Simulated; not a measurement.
# ZnH₂ seen along its three axes

ZnH₂ (space group P3̄m1, No. 164), a = 2.737 Å and c = 4.315 Å. This is the relaxed structure, by PBEsol.

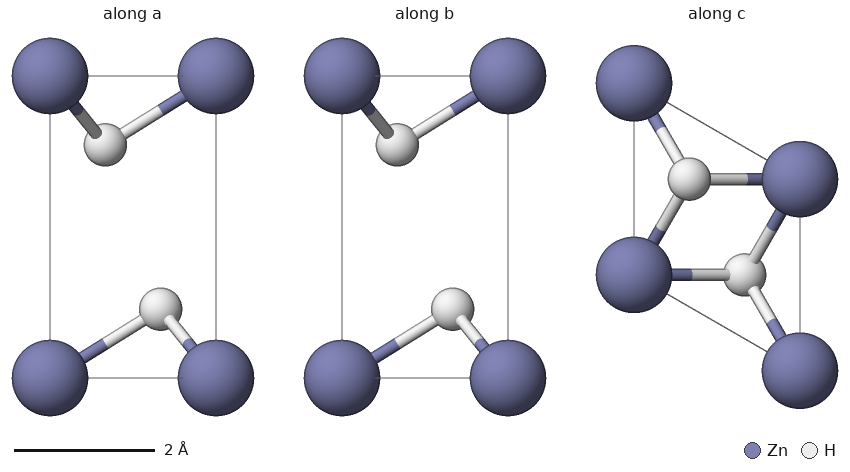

Down c the outline of the cell is a rhombus with angles of 60° and 120°, 2.74 Å on a side. The other two views show the cell's height c = 4.31 Å.

Atoms that lie behind one another merge in such a view: the 10 balls drawn show at 6 places down a, 6 places down b and 6 places down c.

The structure was constructed for the calculation and doesn't come from an experiment.

Cost of the run (cell relaxation, PBEsol, ZnH2, 3 atoms, k-mesh 12×12×6, cutoff 420 eV): 4.2 s of wall time on 4 threads of Arm Neoverse N1, shared host.
